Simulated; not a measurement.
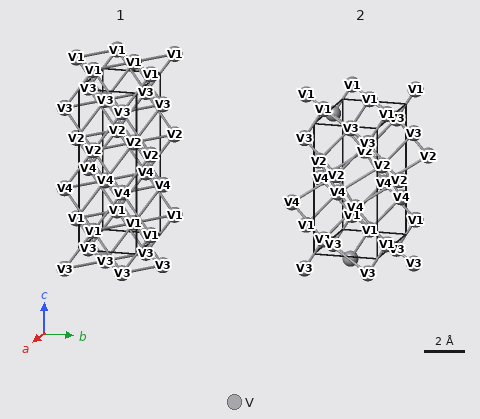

Two geometries of crystalline V (built on the iodine_64 type) (coarse preliminary run), drawn at one scale. One is the start of a relaxation, the other its converged end. The picture is a ball-and-stick view of the conventional cell (2 times the calculation's cell), seen slightly off an axis. Lengths and directions refer to the drawn axes.

Method: DFT PBE, scalar-relativistic, plane waves, PAW. Settings: plane-wave cutoff 420 eV; k-point mesh 6 × 6 × 4; occupations gaussian; smearing width 0.1 eV; no spin polarisation; cell and atoms relaxed; force threshold 0.04 eV/Å; at most 70 steps.

### Which one is relaxed?

Structure 1 is the relaxed one. Case: iodine type (Cmce, No. 64). The largest moves relative to the cell, 0.31 Å, are those of V1, V2, V3 and V4. V3 goes roughly along −b. The volume changes by −7.3 %, with a 5.075 → 4.197 Å (−17.3 %), b 3.354 → 3.046 Å (−9.2 %), c 6.841 → 8.444 Å (+23.4 %). Near-neighbour distances that change, for instance: V1–V3 1.891 → 2.603 Å, V1–V1 3.041 → 2.593 Å, V1–V1 (another image) 3.354 → 3.046 Å, V1–V3 (another image) 2.841 → 2.603 Å. Bond angles that change, for instance: V3–V1–V4 81.6° → 108.4°, V3–V1–V3 87.9° → 71.6°, V4–V1–V4 85.3° → 71.6°. The space group (tolerance 0.01 Å) goes from Cmce (No. 64) to Fmmm (No. 69). After 12 accepted moves (17 points after the start) the energy has fallen by 473 meV per atom. The largest force component goes from 0.89 to 0.00013 eV/Å. Pressure: −0.56 GPa at the start and 0.01 GPa at the end. The line search rejected the trial steps at points 10, 12, 15 of the run. At 2 points the geometry stayed and the basis and grid were re-selected for the new cell (energy shift of 6.1 meV per atom at most each time). The run took about 50 core-seconds on a shared host.
